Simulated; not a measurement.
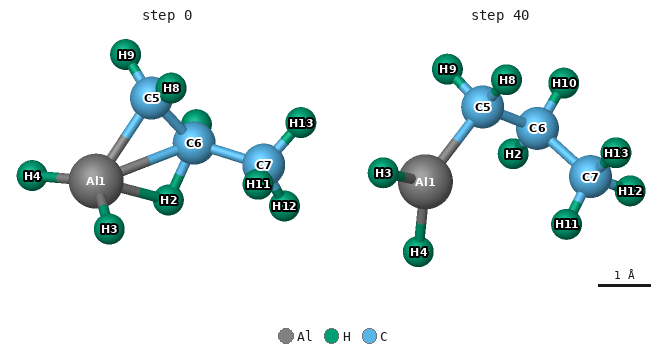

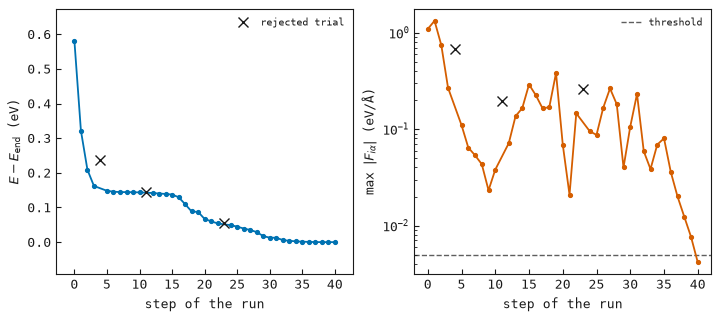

First and last geometry of a relaxation of C₃H₉Al (started from a transition state, displaced along its imaginary mode), with the history of the run. A ball-and-stick model, seen at a tilt.

Theory: RKS PBE0-D4/def2-TZVP. (force threshold 0.005 eV/Å; at most 200 steps)

Q: Did the run converge, and what did it change?

A: It converged. The atom that moves furthest after the best rigid fit is H4 (1.96 Å). Largest moves by element: H 1.96 Å, Al 0.61 Å, C 0.44 Å. Some distances before and after: Al1–H2 1.814 → 3.127 Å, Al1–C6 2.208 → 2.956 Å, H2–C6 1.244 → 1.096 Å, C5–C6 1.496 → 1.528 Å. Bonds break: Al1–H2 (1.81 → 3.13 Å). Bond angles that change, for instance: Al1–C5–C6 78.7° → 115.3°, H3–Al1–H4 130.6° → 119.0°, H8–C5–H9 114.2° → 104.6°. After 37 accepted moves (40 points after the start) the energy has fallen by 0.581 eV. Largest force component: 1.1 eV/Å at the start, 0.0042 eV/Å at the end. The line search rejected the trial steps at points 4, 11, 23 of the run, counted from 0.

```tsv
step	E − E(0), eV	largest force component, eV/Å	note
0	0.0000	1.0937	
1	-0.2589	1.3278	
2	-0.3718	0.7438	
3	-0.4186	0.2680	
4	-0.3439	0.6749	rejected
5	-0.4325	0.1099	
6	-0.4351	0.0644	
7	-0.4362	0.0535	
8	-0.4363	0.0433	
9	-0.4367	0.0232	
10	-0.4371	0.0380	
12	-0.4389	0.0715	
13	-0.4403	0.1360	
15	-0.4433	0.2901	
16	-0.4510	0.2251	
18	-0.4922	0.1686	
19	-0.4935	0.3821	
21	-0.5206	0.0209	
23	-0.5259	0.2602	rejected
24	-0.5319	0.0950	
26	-0.5415	0.1670	
27	-0.5455	0.2641	
29	-0.5633	0.0400	
31	-0.5681	0.2316	
32	-0.5747	0.0589	
34	-0.5784	0.0691	
35	-0.5794	0.0802	
37	-0.5805	0.0200	
38	-0.5806	0.0124	
40	-0.5807	0.0042
```

Cost: the PBE0-D4/def2-TZVP run behind this (13 atoms in its input) needed 1.9 min (wall time) on 4 threads of Arm Neoverse V1. Launch command: `dft run in.yaml --threads 4 --pin off --events-out ev --progress --plain --max-ram 9574MiB`. The host was shared, so the time is rough. The program was a development build.
